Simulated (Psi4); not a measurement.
**Single-point calculation, with input and output: GaNH$_{2}$ClF**

GaNH$_{2}$ClF, computed with MP2/def2-TZVP, RHF (Psi4 1.11).

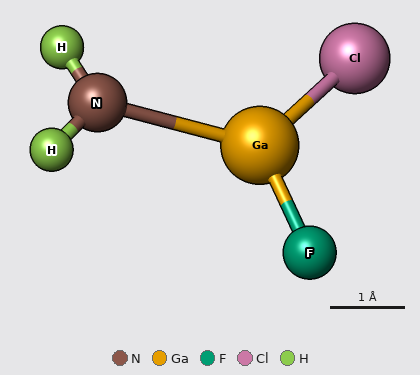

*The input geometry (ball-and-stick view, seen at a tilt). Sticks mark near contacts.*

Input (input.dat):
```
memory 1.6 GB

molecule geom {
  N     -0.321329     1.548439    -0.063541
  Ga     0.233000    -0.711000     0.012900
  F      1.569300    -1.221300     1.009300
  Cl    -0.740100    -2.208600    -1.123700
  H      0.073971     2.212939     0.579159
  H     -1.156529     1.880039    -0.513241
  units angstrom
  symmetry c1
}

set globals {
  basis           def2-TZVP
  num_frozen_docc 16
}

E, wfn = energy("mp2", return_wfn=True)
print_variables()
```

Run on 1 thread of Intel Xeon (Granite Rapids), 64 GiB of memory available, shared host.

Run as:
```bash
psi4 input.dat output.dat -n 1
```

Log:
```
Psi4 1.11 release

    SCF Algorithm Type (re)set to DF.

   => Loading Basis Set <=

    Name: DEF2-TZVP
    Role: ORBITAL
    Keyword: BASIS

         ---------------------------------------------------------
                                   SCF
                              RHF Reference
                        1 Threads,   1525 MiB Core
         ---------------------------------------------------------

  ==> Geometry <==

    Molecular point group: c1
    Full point group: C1

    Geometry (in Angstrom), charge = 0, multiplicity = 1:

       Center              X                  Y                   Z               Mass
    ------------   -----------------  -----------------  -----------------  -----------------
         N           -0.425012111065     2.438452292223     0.080821413136    14.003074004430
         GA           0.129316888935     0.179013292223     0.157262413136    68.925573500000
         F            1.465616888935    -0.331286707777     1.153662413136    18.998403162730
         CL          -0.843783111065    -1.318586707777    -0.979337586864    34.968852682000
         H           -0.029712111065     3.102952292223     0.723521413136     1.007825032230
         H           -1.260212111065     2.770052292223    -0.368878586864     1.007825032230

  Running in c1 symmetry.

  Rotational constants: A =      0.16024  B =      0.08738  C =      0.05657 [cm^-1]
  Rotational constants: A =   4803.99481  B =   2619.68372  C =   1695.79058 [MHz]
  Nuclear repulsion =  340.897418780256260

  Charge       = 0
  Multiplicity = 1
  Electrons    = 66
  Nalpha       = 33
  Nbeta        = 33

  ==> Algorithm <==

  SCF Algorithm Type is DF.
  DIIS enabled.
  MOM disabled.
  Fractional occupation disabled.
  Guess Type is SAD.
  Energy threshold   = 1.00e-08
  Density threshold  = 1.00e-08
  Integral threshold = 1.00e-12

  ==> Primary Basis <==

  Basis Set: DEF2-TZVP
    Blend: DEF2-TZVP
    Number of shells: 59
    Number of basis functions: 159
    Number of Cartesian functions: 181
    Spherical Harmonics?: true
    Max angular momentum: 3

   => Loading Basis Set <=

    Name: (DEF2-TZVP AUX)
    Role: JKFIT
    Keyword: DF_BASIS_SCF

  ==> Integral Setup <==

  DFHelper Memory: AOs need 0.111 GiB; user supplied 1.118 GiB.
  SCF_SUBTYPE=INCORE selected. In-core MEM_DF algorithm will be used.
  Using in-core AOs.

  ==> MemDFJK: Density-Fitted J/K Matrices <==

    J tasked:                   Yes
    K tasked:                   Yes
    wK tasked:                   No
    Memory [MiB]:              1144
    Algorithm:                 Core
    Schwarz Cutoff:           1E-12
    Mask sparsity (%):       7.4443
    Fitting Condition:        1E-10

   => Auxiliary Basis Set <=

  Basis Set: (DEF2-TZVP AUX)
    Blend: DEF2-UNIVERSAL-JKFIT
    Number of shells: 160
    Number of basis functions: 584
    Number of Cartesian functions: 752
    Spherical Harmonics?: true
    Max angular momentum: 5

  Minimum eigenvalue in the overlap matrix is 5.0364088610E-03.
  Reciprocal condition number of the overlap matrix is 8.9245099773E-04.
    Using symmetric orthogonalization.

  ==> Pre-Iterations <==

  SCF Guess: Superposition of Atomic Densities via on-the-fly atomic UHF (no occupation information).

   -------------------------
    Irrep   Nso     Nmo
   -------------------------
     A        159     159
   -------------------------
    Total     159     159
   -------------------------

  ==> Iterations <==

                           Total Energy        Delta E     RMS |[F,P]|

   @DF-RHF iter SAD: -2532.85288128309730   -2.53285e+03   0.00000e+00
   @DF-RHF iter   1: -2536.46871704225987   -3.61584e+00   1.81423e-02 DIIS/ADIIS
   @DF-RHF iter   2: -2536.60975449242960   -1.41037e-01   1.95059e-02 DIIS/ADIIS
   @DF-RHF iter   3: -2537.93712758638412   -1.32737e+00   8.45751e-04 DIIS/ADIIS
   @DF-RHF iter   4: -2537.94306667621777   -5.93909e-03   3.15593e-04 DIIS/ADIIS
   @DF-RHF iter   5: -2537.94414197189053   -1.07530e-03   8.89617e-05 DIIS
   @DF-RHF iter   6: -2537.94427943809660   -1.37466e-04   2.40388e-05 DIIS
   @DF-RHF iter   7: -2537.94429736164921   -1.79236e-05   1.02027e-05 DIIS
   @DF-RHF iter   8: -2537.94430194853885   -4.58689e-06   3.72914e-06 DIIS
   @DF-RHF iter   9: -2537.94430267566531   -7.27126e-07   1.56962e-06 DIIS
   @DF-RHF iter  10: -2537.94430276397861   -8.83133e-08   6.34122e-07 DIIS
   @DF-RHF iter  11: -2537.94430278426853   -2.02899e-08   1.43182e-07 DIIS
   @DF-RHF iter  12: -2537.94430278542359   -1.15506e-09   3.52902e-08 DIIS
   @DF-RHF iter  13: -2537.94430278548271   -5.91172e-11   1.16254e-08 DIIS
   @DF-RHF iter  14: -2537.94430278548225    4.54747e-13   5.56646e-09 DIIS
  Energy and wave function converged.

  ==> Post-Iterations <==

    Orbital Energies [Eh]
    ---------------------

    Doubly Occupied:

       1A   -378.907472     2A   -104.853531     3A    -48.252988
       4A    -42.583849     5A    -42.580373     6A    -42.579571
       7A    -26.270794     8A    -15.542783     9A    -10.582049
      10A     -8.048674    11A     -8.047607    12A     -8.047525
      13A     -6.484282    14A     -4.582933    15A     -4.577055
      16A     -4.575040    17A     -1.553008    18A     -1.297173
      19A     -1.293001    20A     -1.291384    21A     -1.288440
      22A     -1.281804    23A     -1.100356    24A     -1.075630
      25A     -0.682423    26A     -0.635800    27A     -0.630869
      28A     -0.628716    29A     -0.564807    30A     -0.498107
      31A     -0.495953    32A     -0.469622    33A     -0.377107

    Virtual:

      34A      0.031737    35A      0.061628    36A      0.142324
      37A      0.151030    38A      0.197016    39A      0.220502
      40A      0.273177    41A      0.302365    42A      0.306459
      43A      0.317571    44A      0.327949    45A      0.345992
      46A      0.350442    47A      0.399712    48A      0.495499
      49A      0.503335    50A      0.521261    51A      0.562827
      52A      0.571598    53A      0.579427    54A      0.615754
      55A      0.643868    56A      0.667515    57A      0.699592
      58A      0.705857    59A      0.738390    60A      0.759436
      61A      0.768490    62A      0.791134    63A      0.838544
      64A      0.863020    65A      0.949641    66A      0.962974
      67A      0.979937    68A      0.996998    69A      1.050405
      70A      1.075248    71A      1.123384    72A      1.138827
      73A      1.168655    74A      1.185317    75A      1.213379
      76A      1.224204    77A      1.300272    78A      1.332246
      79A      1.388986    80A      1.456490    81A      1.519753
      82A      1.557031    83A      1.619365    84A      1.634975
      85A      1.978969    86A      2.096603    87A      2.115286
      88A      2.160869    89A      2.165584    90A      2.173071
      91A      2.212812    92A      2.221972    93A      2.259501
      94A      2.322416    95A      2.331738    96A      2.370417
      97A      2.385138    98A      2.390075    99A      2.395008
     100A      2.418972   101A      2.429465   102A      2.499123
     103A      2.510390   104A      2.517751   105A      2.534677
     106A      2.568600   107A      2.577382   108A      2.592030
     109A      2.645157   110A      2.660118   111A      2.661810
     112A      2.733784   113A      2.784567   114A      2.795396
     115A      2.888691   116A      2.952979   117A      2.960265
     118A      3.000280   119A      3.188555   120A      3.305164
     121A      3.545824   122A      3.638956   123A      3.759114
     124A      3.878588   125A      3.933263   126A      4.018926
     127A      4.357153   128A      4.375268   129A      4.508823
     130A      4.674291   131A      4.683520   132A      4.689359
     133A      4.859637   134A      5.050666   135A      5.067338
     136A      5.171355   137A      5.336154   138A      5.349988
     139A      5.740132   140A      5.763537   141A      6.181411
     142A      7.420435   143A      7.420731   144A      7.421716
     145A      7.426142   146A      7.433484   147A      7.453845
     148A      7.488771   149A      8.924030   150A      8.938568
     151A      9.141154   152A      9.181463   153A      9.421227
     154A     11.479713   155A     11.499105   156A     11.806824
     157A     25.608575   158A     32.896919   159A     58.627645

    Final Occupation by Irrep:
              A
    DOCC [    33 ]
    NA   [    33 ]
    NB   [    33 ]

  @DF-RHF Final Energy: -2537.94430278548225

   => Energetics <=

    Nuclear Repulsion Energy =            340.8974187802562597
    One-Electron Energy =               -4214.3219889708243500
    Two-Electron Energy =                1335.4802674050856695
    Total Energy =                      -2537.9443027854822503

Computation Completed

Properties will be evaluated at   0.000000,   0.000000,   0.000000 [a0]

Properties computed using the SCF density matrix

 Multipole Moments:

 ------------------------------------------------------------------------------------
     Multipole            Electronic (a.u.)      Nuclear  (a.u.)        Total (a.u.)
 ------------------------------------------------------------------------------------

 L = 1.  Multiply by 2.5417464519 to convert [e a0] to [Debye]
 Dipole X            :          2.2380404           -2.6644124           -0.4263720
 Dipole Y            :         -5.6290276            5.8468661            0.2178385
 Dipole Z            :          0.8135442           -0.8886432           -0.0750990
 Magnitude           :                                                    0.4846510

 ------------------------------------------------------------------------------------

	total time  =          3 seconds =       0.05 minutes

  //>>>>>>>>>>>>>>>>>>>>>>>>>>>>>>>>>>>//
  //               DFMP2               //
  //<<<<<<<<<<<<<<<<<<<<<<<<<<<<<<<<<<<//

   => Loading Basis Set <=

    Name: (DEF2-TZVP AUX)
    Role: RIFIT
    Keyword: DF_BASIS_MP2

	 --------------------------------------------------------
	                          DF-MP2
	      2nd-Order Density-Fitted Moller-Plesset Theory
	              RMP2 Wavefunction,   1 Threads

	 --------------------------------------------------------

   => Auxiliary Basis Set <=

  Basis Set: (DEF2-TZVP AUX)
    Blend: DEF2-TZVP-RI
    Number of shells: 124
    Number of basis functions: 454
    Number of Cartesian functions: 584
    Spherical Harmonics?: true
    Max angular momentum: 5

	 --------------------------------------------------------
	                 NBF =   159, NAUX =   454
	 --------------------------------------------------------
	   CLASS    FOCC     OCC    AOCC    AVIR     VIR    FVIR
	   PAIRS      16      33      17     126     126       0
	 --------------------------------------------------------

	-----------------------------------------------------------
	 ==================> DF-MP2 Energies <====================
	-----------------------------------------------------------
	 Reference Energy          =   -2537.9443027854822503 [Eh]
	 Singles Energy            =      -0.0000000000000000 [Eh]
	 Same-Spin Energy          =      -0.2354607259408730 [Eh]
	 Opposite-Spin Energy      =      -0.6313228481369315 [Eh]
	 Correlation Energy        =      -0.8667835740778045 [Eh]
	 Total Energy              =   -2538.8110863595602495 [Eh]
	-----------------------------------------------------------
	 ================> DF-SCS-MP2 Energies <==================
	-----------------------------------------------------------
	 SCS Same-Spin Scale       =       0.3333333333333333 [-]
	 SCS Opposite-Spin Scale   =       1.2000000000000000 [-]
	 SCS Same-Spin Energy      =      -0.0784869086469576 [Eh]
	 SCS Opposite-Spin Energy  =      -0.7575874177643178 [Eh]
	 SCS Correlation Energy    =      -0.8360743264112754 [Eh]
	 SCS Total Energy          =   -2538.7803771118933582 [Eh]
	-----------------------------------------------------------

	total time  =          0 seconds =       0.00 minutes

  Variable Map:
  ----------------------------------------------------------------------------
  "CURRENT CORRELATION ENERGY"           =>      -0.866783574078
  "CURRENT ENERGY"                       =>   -2538.811086359560
  "CURRENT REFERENCE ENERGY"             =>   -2537.944302785482
  "CUSTOM SCS-MP2 CORRELATION ENERGY"    =>      -0.836074326411
  "CUSTOM SCS-MP2 TOTAL ENERGY"          =>   -2538.780377111893
  "DD SOLVATION ENERGY"                  =>       0.000000000000
  "HF KINETIC ENERGY"                    =>    2537.337738289327
  "HF POTENTIAL ENERGY"                  =>   -5075.282041074809
  "HF TOTAL ENERGY"                      =>   -2537.944302785482
  "HF VIRIAL RATIO"                      =>       2.000239055482
  "MP2 CORRELATION ENERGY"               =>      -0.866783574078
  "MP2 DOUBLES ENERGY"                   =>      -0.866783574078
  "MP2 OPPOSITE-SPIN CORRELATION ENERGY" =>      -0.631322848137
  "MP2 SAME-SPIN CORRELATION ENERGY"     =>      -0.235460725941
  "MP2 SINGLES ENERGY"                   =>      -0.000000000000
  "MP2 TOTAL ENERGY"                     =>   -2538.811086359560
  "NUCLEAR REPULSION ENERGY"             =>     340.897418780256
  "ONE-ELECTRON ENERGY"                  =>   -4214.321988970824
  "PCM POLARIZATION ENERGY"              =>       0.000000000000
  "PE ENERGY"                            =>       0.000000000000
  "SCF ITERATION ENERGY"                 =>   -2537.944302785482
  "SCF ITERATIONS"                       =>      14.000000000000
  "SCF TOTAL ENERGY"                     =>   -2537.944302785482
  "SCS-MP2 CORRELATION ENERGY"           =>      -0.836074326411
  "SCS-MP2 TOTAL ENERGY"                 =>   -2538.780377111893
  "TWO-ELECTRON ENERGY"                  =>    1335.480267405086

  Array Variable Map:
  ----------------------------------------------------------------------------
  "CURRENT DIPOLE"                       =>      -0.426372049929 ... -0.075099007304 1 by 3
  "SCF DIPOLE"                           =>      -0.426372049929 ... -0.075099007304 1 by 3
  "SCF TOTAL ENERGIES"                   =>   -2532.852881283097 ... -2537.944302785482 1 by 15

    Psi4 run time: 0:00:02.83
```

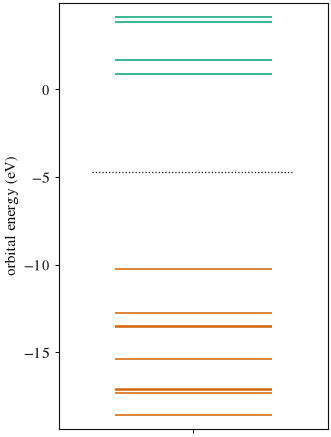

*Orbital energies near the frontier (SCF reference); the dotted line parts filled from empty levels, and levels within 0.02 eV of each other stand side by side.*

Highest filled −10.26 eV, lowest empty 0.86 eV, 11.12 eV apart.

Results in brief:

```csv
quantity,value
outcome,converged
total energy,−2538.811086 hartree
SCF energy,−2537.944303 hartree
MP2 energy,−2538.811086 hartree
correlation energy,−0.866784 hartree
basis functions,159
HOMO of the SCF reference,−10.26 eV
LUMO of the SCF reference,0.86 eV
wall time,3.9 s
peak memory,0.33 GiB
```
